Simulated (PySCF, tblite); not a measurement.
# C₆H₁₁BSi: geometry, infrared bands and NMR shifts

Aim: predict the infrared bands and NMR shifts of C₆H₁₁BSi (`C=C[SiH2]CBC#CC`).

The runs use tblite 0.8.0 and PySCF 2.14.0, with density-fitted response routines of our own; the level of theory stands in each step. All values are computed, except where a source is named. Atoms count from 0, in the outputs and in this text.

### Step 1. The molecule as given

19 atoms, charge 0, multiplicity 1; geometry from: force field or distance geometry start.

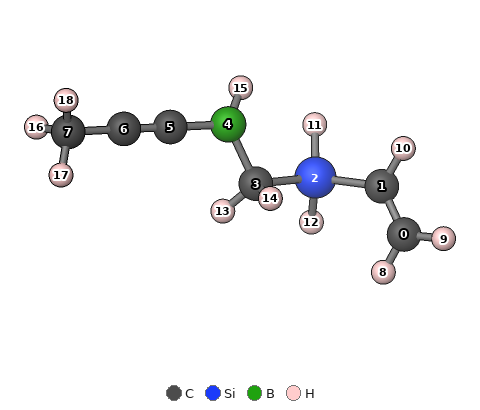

As it starts; carbon dark grey, silicon blue, boron green, hydrogen pink, atoms numbered.

### Step 2. Relaxing the molecule with GFN2-xTB

The job: settings as JSON, then the geometry in Å.

```
{"job": {"kind": "relax", "xc": "GFN2-xTB", "basis": "xTB"}, "charge": 0, "multiplicity": 1}
C     -3.683300     1.241800     1.353000
C     -2.800000     0.359500     1.758800
Si    -1.953300    -0.843500     0.641300
C     -0.491500    -0.075900    -0.194200
B      0.894700    -0.597900     0.435800
C      2.140500    -0.306400    -0.419500
C      3.135500    -0.086300    -1.102900
C      4.321900     0.189000    -1.934800
H     -3.960300     1.288300     0.306700
H     -4.178100     1.940300     2.033200
H     -2.537300     0.321200     2.819400
H     -1.592200    -2.078600     1.379300
H     -2.927300    -1.256600    -0.398300
H     -0.469000    -0.292700    -1.285100
H     -0.480300     1.031100    -0.000300
H      0.830600    -1.562800     1.116200
H      4.560000    -0.729000    -2.539400
H      4.059300     0.963500    -2.708700
H      5.120200     0.504100    -1.268000
```

On the command line:

```console
OMP_NUM_THREADS=1 python probes_run.py task.json out
```

The driver reads the jobs from task.json and runs them one after another.

What it wrote:

```text
step      E/eV     max force
  0    -578.96097    2.022
  1    -579.15098    1.589
  2    -579.22206    3.130
  3    -579.32307    0.907
  4    -579.35598    0.767
  5    -579.37454    0.387
  6    -579.38577    0.330
  7    -579.39385    0.307
  8    -579.40160    0.276
  9    -579.40732    0.180
 10    -579.41327    0.175
 11    -579.41878    0.194
 12    -579.42341    0.166
 13    -579.42688    0.154
 14    -579.43026    0.126
 15    -579.43414    0.198
 16    -579.43809    0.215
 17    -579.44123    0.142
 18    -579.44350    0.130
 19    -579.44557    0.133
 20    -579.44770    0.144
 21    -579.44963    0.125
 22    -579.45131    0.081
 23    -579.45276    0.101
 24    -579.45401    0.092
 25    -579.45510    0.076
 26    -579.45605    0.075
 27    -579.45685    0.070
 28    -579.45762    0.068
 29    -579.45831    0.070
 30    -579.45890    0.055
 31    -579.45945    0.058
 32    -579.46000    0.053
 33    -579.46062    0.065
 34    -579.46132    0.061
 35    -579.46196    0.054
 36    -579.46241    0.038
 37    -579.46272    0.035
 38    -579.46301    0.034
 39    -579.46340    0.052
 40    -579.46392    0.053
 41    -579.46446    0.051
 42    -579.46491    0.044
 43    -579.46531    0.045
 44    -579.46575    0.058
 45    -579.46622    0.062
 46    -579.46659    0.054
 47    -579.46681    0.040
 48    -579.46698    0.038
 49    -579.46719    0.047
 50    -579.46749    0.053
 51    -579.46786    0.067
 52    -579.46822    0.051
 53    -579.46855    0.049
 54    -579.46895    0.053
 55    -579.46943    0.081
 56    -579.46996    0.082
 57    -579.47043    0.051
 58    -579.47083    0.049
 59    -579.47124    0.052
 60    -579.47179    0.077
 61    -579.47256    0.082
 62    -579.47345    0.075
 63    -579.47432    0.076
 64    -579.47510    0.079
 65    -579.47590    0.076
 66    -579.47701    0.094
 67    -579.47858    0.109
 68    -579.48075    0.127
 69    -579.48270    0.152
 70    -579.48480    0.153
 71    -579.48675    0.154
 72    -579.48873    0.139
 73    -579.49023    0.093
 74    -579.49120    0.070
 75    -579.49175    0.073
 76    -579.49271    0.082
 77    -579.49409    0.095
 78    -579.49583    0.097
 79    -579.49754    0.103
 80    -579.49923    0.123
 81    -579.50078    0.124
 82    -579.50307    0.159
 83    -579.50617    0.156
 84    -579.51295    0.156
 85    -579.51820    0.286
 86    -579.52569    0.262
 87    -579.53086    0.259
 88    -579.52672    0.497
 89    -579.53746    0.196
 90    -579.53880    0.195
 91    -579.54144    0.099
 92    -579.54693    0.127
 93    -579.55369    0.185
 94    -579.55988    0.197
 95    -579.55920    0.526
 96    -579.56409    0.168
 97    -579.56533    0.162
 98    -579.56719    0.115
 99    -579.57047    0.151
100    -579.57169    0.120
101    -579.57336    0.091
102    -579.57533    0.117
103    -579.57713    0.156
104    -579.57920    0.099
105    -579.58112    0.123
106    -579.58261    0.135
107    -579.58411    0.120
108    -579.58590    0.140
109    -579.58883    0.108
110    -579.59249    0.126
111    -579.59682    0.138
112    -579.60066    0.142
113    -579.60322    0.181
114    -579.60402    0.322
115    -579.60842    0.120
116    -579.61129    0.122
117    -579.61580    0.142
118    -579.61818    0.202
119    -579.62121    0.140
120    -579.62408    0.118
121    -579.62647    0.114
122    -579.62772    0.136
123    -579.62865    0.070
124    -579.62924    0.078
125    -579.62972    0.053
126    -579.63041    0.065
127    -579.63106    0.072
128    -579.63157    0.043
129    -579.63202    0.041
130    -579.63237    0.039
131    -579.63265    0.042
132    -579.63287    0.031
133    -579.63309    0.033
134    -579.63329    0.031
135    -579.63345    0.024
136    -579.63359    0.035
137    -579.63373    0.044
138    -579.63392    0.053
139    -579.63416    0.038
140    -579.63438    0.030
141    -579.63455    0.030
142    -579.63468    0.031
143    -579.63482    0.030
144    -579.63501    0.034
145    -579.63528    0.047
146    -579.63563    0.054
147    -579.63605    0.050
148    -579.63653    0.064
149    -579.63709    0.073
150    -579.63771    0.065
151    -579.63832    0.065
152    -579.63879    0.075
153    -579.63930    0.045
154    -579.63975    0.054
155    -579.64018    0.067
156    -579.64058    0.071
157    -579.64101    0.064
158    -579.64134    0.044
159    -579.64155    0.041
160    -579.64179    0.049
161    -579.64205    0.043
162    -579.64244    0.046
163    -579.64279    0.053
164    -579.64318    0.063
165    -579.64349    0.051
166    -579.64383    0.041
167    -579.64421    0.068
168    -579.64446    0.062
169    -579.64486    0.097
170    -579.64518    0.064
171    -579.64559    0.049
172    -579.64591    0.040
173    -579.64624    0.043
174    -579.64658    0.046
175    -579.64686    0.045
176    -579.64704    0.027
177    -579.64713    0.051
178    -579.64728    0.028
179    -579.64739    0.018
180    -579.64750    0.029
181    -579.64762    0.035
182    -579.64784    0.038
183    -579.64813    0.036
184    -579.64845    0.031
185    -579.64871    0.029
186    -579.64895    0.034
187    -579.64924    0.043
188    -579.64975    0.061
189    -579.65056    0.070
190    -579.65165    0.082
191    -579.65084    0.244
192    -579.65368    0.129
193    -579.65431    0.104
194    -579.65609    0.073
195    -579.65716    0.125
196    -579.65861    0.089
197    -579.65978    0.075
198    -579.66063    0.098
199    -579.66104    0.086
200    -579.66156    0.047
201    -579.66182    0.036
202    -579.66214    0.033
203    -579.66242    0.027
204    -579.66256    0.031
205    -579.66268    0.027
206    -579.66278    0.026
207    -579.66286    0.024
208    -579.66292    0.023
209    -579.66296    0.018
210    -579.66300    0.016
211    -579.66303    0.015
212    -579.66306    0.015
213    -579.66309    0.013
214    -579.66312    0.013
215    -579.66314    0.008
```

Relaxation path: (not every step is listed)

```tsv
step	energy from step 0 (eV)	largest force (eV/Å)
0	0.0000	2.0217
1	-0.1900	1.5888
2	-0.2611	3.1296
3	-0.3621	0.9065
4	-0.3950	0.7666
5	-0.4136	0.3875
6	-0.4248	0.3301
7	-0.4329	0.3074
8	-0.4406	0.2755
28	-0.4967	0.0681
48	-0.5060	0.0375
68	-0.5198	0.1265
88	-0.5657	0.4968
108	-0.6249	0.1404
128	-0.6706	0.0426
148	-0.6756	0.0641
168	-0.6835	0.0620
188	-0.6888	0.0611
208	-0.7020	0.0226
210	-0.7020	0.0158
211	-0.7021	0.0150
212	-0.7021	0.0150
213	-0.7021	0.0131
214	-0.7022	0.0128
215	-0.7022	0.0085
```

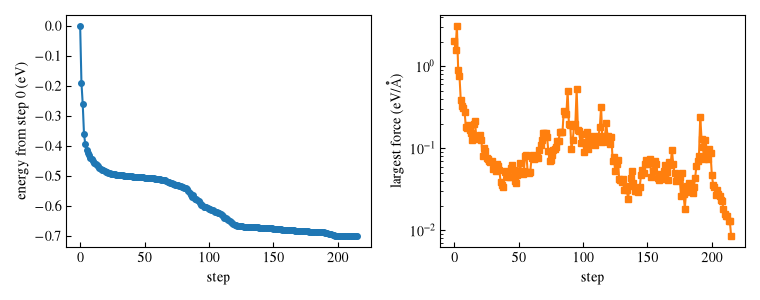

Energy and largest force along the relaxation.

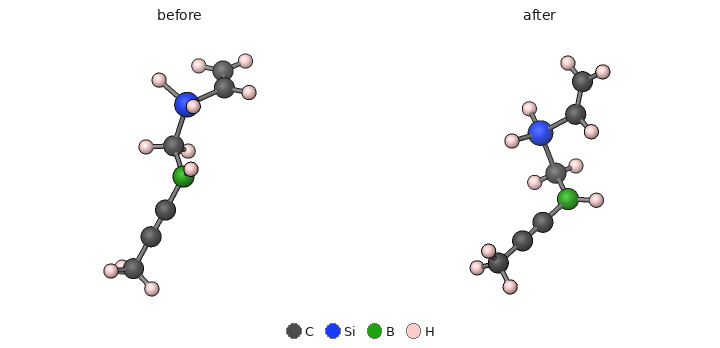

The geometry before (left) and after (right).

Distances of close pairs at the start and the end, largest changes first:

```tsv
bond	before (Å)	after (Å)	change (Å)
Si2–C3	1.850	1.916	+0.066
C3–B4	1.610	1.559	-0.051
B4–C5	1.539	1.501	-0.038
C1–Si2	1.847	1.884	+0.037
C7–H17	1.126	1.090	-0.035
C7–H16	1.125	1.091	-0.034
C3–H14	1.124	1.090	-0.034
C6–C7	1.475	1.446	-0.029
```

The final coordinates are the input of the step that follows.

### Step 3. Harmonic vibrations with GFN2-xTB

The job: settings as JSON, then the geometry in Å.

```
{"job": {"kind": "ir", "xc": "GFN2-xTB", "basis": "xTB"}, "charge": 0, "multiplicity": 1}
C     -3.504762    -0.564351     1.716472
C     -2.253998    -0.324761     1.355237
Si    -1.712065     0.259822    -0.352087
C     -0.338139     1.584002    -0.179025
B      0.877144     0.970887     0.580396
C      1.918393     0.203309    -0.181588
C      2.754272    -0.416159    -0.796779
C      3.751571    -1.163468    -1.529693
H     -4.327001    -0.422768     1.033263
H     -3.772576    -0.910086     2.704041
H     -1.471545    -0.485934     2.088566
H     -1.211156    -0.892419    -1.118123
H     -2.855335     0.853894    -1.063663
H     -0.089720     1.894953    -1.193496
H     -0.771153     2.442386     0.334509
H      0.975213     1.066054     1.747983
H      3.478375    -2.219137    -1.541787
H      3.815429    -0.806513    -2.558074
H      4.727251    -1.060461    -1.053614
```

What it wrote:

```text
mode    cm-1     km/mol
  1      14.7      0.11
  2      19.7      0.15
  3      30.6      0.20
  4      49.3      0.32
  5     105.1      1.16
  6     141.9      0.32
  7     172.0      1.93
  8     227.6      2.47
  9     284.1      1.18
 10     298.6      1.65
 11     355.1      0.04
 12     409.8      3.99
 13     427.7      9.22
 14     509.8     45.05
 15     588.4     23.46
 16     648.4     31.15
 17     688.0    146.60
 18     699.1     54.23
 19     705.5     22.21
 20     766.0    227.39
 21     782.6    256.02
 22     825.7    190.55
 23     920.1     15.61
 24     945.1     21.86
 25    1007.2      8.38
 26    1009.4     12.44
 27    1023.0     41.46
 28    1031.0     12.58
 29    1048.5     69.44
 30    1075.0     29.93
 31    1093.3    215.85
 32    1258.9    116.17
 33    1274.0      2.36
 34    1385.2      1.20
 35    1422.4      1.27
 36    1452.4      5.96
 37    1455.6      5.92
 38    1466.8      0.60
 39    1669.7     21.49
 40    2182.6    475.43
 41    2196.1    178.35
 42    2311.2    236.80
 43    2586.9    161.73
 44    2980.3     59.32
 45    2987.6     26.83
 46    2993.6     27.27
 47    2994.2     23.65
 48    3003.0     35.62
 49    3022.9     39.33
 50    3069.0     52.75
 51    3097.6     47.84
```

Which atoms move in the most intense modes:

```tsv
cm⁻¹	km/mol	atoms
766	227.4	Si2 25 %, C3 22 %, B4 12 %
783	256.0	H11 46 %, H12 45 %
826	190.6	H13 17 %, C3 15 %, H14 15 %, B4 14 %
1093	215.8	H13 43 %, H14 27 %, C3 22 %
2183	475.4	H12 69 %, H11 27 %
2196	178.3	H11 70 %, H12 28 %
2311	236.8	C6 52 %, C5 47 %
2587	161.7	H15 92 %
```

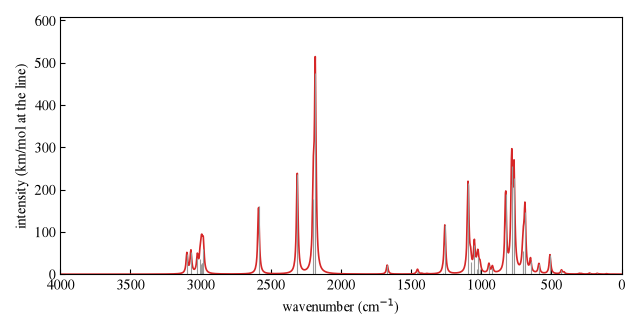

The infrared spectrum from these modes, unscaled. Lines are broadened to a width of 14 cm⁻¹ (Lorentzian).

### Step 4. NMR shieldings: PBE0/pcSseg-1

Same as in step 3 but for these lines:

```diff
@@ -1,2 +1,2 @@
-{"job": {"kind": "ir", "xc": "GFN2-xTB", "basis": "xTB"}, "charge": 0, "multiplicity": 1}
+{"job": {"kind": "nmr", "xc": "PBE0", "basis": "pcSseg-1"}, "charge": 0, "multiplicity": 1}
 C     -3.504762    -0.564351     1.716472
```

Level: GIAO PBE0/pcSseg-1 NMR shielding, non-relativistic, gas phase.

What it wrote:

```text
coarse grid: 16048 points
cycle   1  E = -548.9119921467  dE =  6.834e-01  |g| = 5.249e-01  |ddm| = 4.058e+00
cycle   2  E = -548.8751755191  dE =  3.682e-02  |g| = 6.409e-01  |ddm| = 1.128e+00
cycle   3  E = -548.9756347529  dE = -1.005e-01  |g| = 2.120e-01  |ddm| = 6.791e-01
cycle   4  E = -548.9871506689  dE = -1.152e-02  |g| = 3.458e-02  |ddm| = 1.795e-01
cycle   5  E = -548.9874425305  dE = -2.919e-04  |g| = 1.031e-02  |ddm| = 3.747e-02
cycle   6  E = -548.9874682844  dE = -2.575e-05  |g| = 3.502e-03  |ddm| = 1.356e-02
cycle   7  E = -548.9874713083  dE = -3.024e-06  |g| = 1.088e-03  |ddm| = 3.530e-03
final grid: 149480 points
cycle   8  E = -549.0342621061  dE = -3.295e-05  |g| = 7.844e-03  |ddm| = 3.609e-02
cycle   9  E = -549.0342589875  dE =  3.119e-06  |g| = 8.646e-03  |ddm| = 1.447e-02
cycle  10  E = -549.0342782264  dE = -1.924e-05  |g| = 1.019e-03  |ddm| = 7.201e-03
cycle  11  E = -549.0342784754  dE = -2.490e-07  |g| = 3.256e-04  |ddm| = 1.051e-03
cycle  12  E = -549.0342784975  dE = -2.215e-08  |g| = 1.425e-04  |ddm| = 3.404e-04
cycle  13  E = -549.0342785023  dE = -4.787e-09  |g| = 4.828e-05  |ddm| = 1.461e-04
cycle  14  E = -549.0342785029  dE = -5.683e-10  |g| = 1.344e-05  |ddm| = 4.495e-05
converged SCF energy = -549.0342785029

GIAO shielding tensors (ppm)
atom      isotropic    diamagn.    paramagn.     s11        s22        s33       span
  0 C       44.530     250.586    -206.055    -80.894     51.684    162.802    243.696
  1 C       44.675     263.737    -219.061    -75.220     34.472    174.774    249.994
  2 Si     391.413     882.389    -490.976    353.689    387.636    432.915     79.226
  3 C      161.143     259.141     -97.998    120.959    172.508    189.962     69.003
  4 B       34.872     196.191    -161.319    -43.429     16.832    131.214    174.643
  5 C       87.287     255.363    -168.075     -8.738     -3.892    274.492    283.230
  6 C       43.269     277.589    -234.319    -20.717      8.401    142.124    162.842
  7 C      179.011     252.349     -73.338    171.959    173.257    191.816     19.857
  8 H       25.561      29.628      -4.067     21.822     25.012     29.849      8.027
  9 H       25.343      28.138      -2.795     21.965     24.730     29.335      7.370
 10 H       25.368      34.579      -9.211     22.450     24.467     29.188      6.738
 11 H       27.082      31.923      -4.840     23.815     26.524     30.909      7.094
 12 H       27.068      30.867      -3.799     23.900     25.686     31.619      7.719
 13 H       30.270      33.158      -2.888     26.370     28.983     35.457      9.088
 14 H       29.823      31.498      -1.675     27.126     27.601     34.744      7.618
 15 H       24.906      31.928      -7.023     21.218     25.752     27.747      6.529
 16 H       29.305      30.813      -1.508     24.907     27.717     35.292     10.385
 17 H       29.330      28.406       0.924     24.437     27.883     35.668     11.231
 18 H       29.298      25.212       4.086     24.489     27.488     35.916     11.427
```

Run time: 51 s. Hardware: 1 thread of Arm Neoverse N1, shared host; peak memory 0.87 GiB.

The references, computed at this level on geometries of the same kind, shield at (ppm): 1H TMS 31.72, 13C TMS 186.9, 29Si TMS 349.2, 11B BF3·OEt2 100.1. Their shielding less the atom's gives the shift. The references are single molecules in the gas phase. Atoms listed in one row are averaged.

```tsv
atoms	environment	σ (ppm)	δ (ppm)	δ scaled to CDCl3
C6	alkyne carbon	43.3	143.7	138.3
C0	terminal =CH2 carbon	44.5	142.4	137.1
C1	alkene CH	44.7	142.2	136.9
C5	alkyne carbon	87.3	99.6	95.3
C3	sp3 CH2 bonded to B and Si	161.1	25.8	23.2
C7	propargylic methyl carbon	179.0	7.9	5.8
H15	hydrogen on a boron bonded to 2 C	24.91	6.81	–
H9	hydrogen on a terminal =CH2 carbon	25.34	6.37	6.11
H10	hydrogen on an alkene CH	25.37	6.35	6.09
H8	hydrogen on a terminal =CH2 carbon	25.56	6.16	5.91
H11, H12	hydrogen on a silicon bonded to 2 C	27.08	4.64	–
H16, H17, H18	hydrogen on a propargylic methyl carbon	29.31	2.41	2.37
H13, H14	hydrogen on an sp3 CH2 bonded to B and Si	30.05	1.67	1.68
Si2	silicon bonded to 2 C, 2 H	391.4	-42.3	–
B4	boron bonded to 2 C, H	34.9	65.2	–
```

The scaled column applies a straight-line fit of computed shieldings to shifts measured in CDCl3 (root-mean-square error 0.16 ppm for H, 1.9 ppm for C).

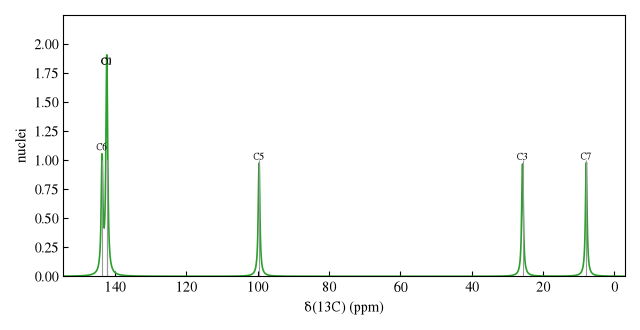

13C lines at the computed shifts, without couplings. Lines are broadened to a width of 0.54 ppm (Lorentzian).

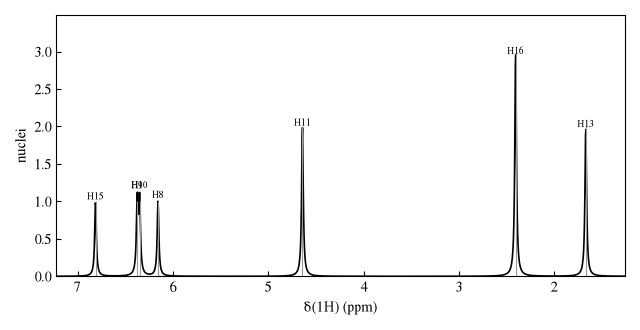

1H lines at the computed shifts, without couplings. Lines are broadened to a width of 0.02 ppm (Lorentzian).

Charges from the same density, by scheme (e):

```tsv
atoms	Mulliken	IAO	Hirshfeld	ESP fit
C0	-0.15	-0.28	-0.08	-0.35
C1	-0.50	-0.42	-0.14	-0.28
Si2	0.69	0.78	0.35	0.53
C3	-0.72	-0.66	-0.22	-0.70
B4	0.26	0.11	0.14	0.63
C5	-0.18	-0.18	-0.14	-0.64
C6	-0.25	0.01	-0.01	0.35
C7	-0.17	-0.44	-0.09	-0.58
```

Hirshfeld charges:

C0 -0.08; C1 -0.14; Si2 0.35; C3 -0.22; B4 0.14; C5 -0.14; C6 -0.01; C7 -0.09; H8 0.04; H9 0.05; H10 0.04; H11 -0.08; H12 -0.08; H13 0.04; H14 0.04; H15 -0.06; H16 0.07; H17 0.06; H18 0.06

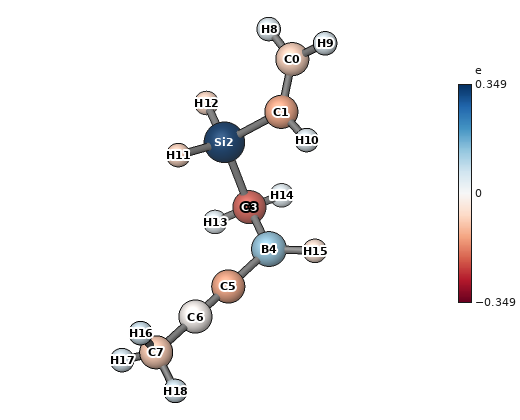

Hirshfeld charges, as colours on the atoms.

Mayer bond orders: C0–C1 2.01, C1–Si2 0.88, Si2–C3 0.88, C3–B4 1.03, B4–C5 1.12, C5–C6 2.50, C6–C7 1.19.

### Step 5. Results

| quantity | value |
| --- | --- |
| strongest single infrared mode (GFN2-xTB) | 2183 cm⁻¹, 475 km/mol |
| zero-point energy (GFN2-xTB) | 89.7 kcal/mol |
| 13C shifts against TMS (PBE0/pcSseg-1) | 143.7, 142.4, 142.2, 99.6, 25.8, 7.9 ppm |
| 1H shifts against TMS (PBE0/pcSseg-1, means over atoms taken as alike) | 6.81, 6.37, 6.35, 6.16, 4.64, 2.41, 1.67 ppm |
| 29Si shifts against TMS (PBE0/pcSseg-1) | -42.3 ppm |
| 11B shifts against BF3·OEt2 (PBE0/pcSseg-1) | 65.2 ppm |

**Reading.** Over 215 steps the energy fell by 0.702 eV; of the close pairs, Si2–C3 changed most, 1.850 to 1.916 Å. All 51 modes are real, so the xTB geometry is a minimum. The strongest single mode, at 2183 cm⁻¹, moves mainly H12. Unscaled tight-binding wavenumbers are off by several per cent, some by more. Its intensities can rank the bands wrongly. At PBE0/pcSseg-1: The largest span, 283 ppm, is at C5, where the paramagnetic term is -168 ppm.
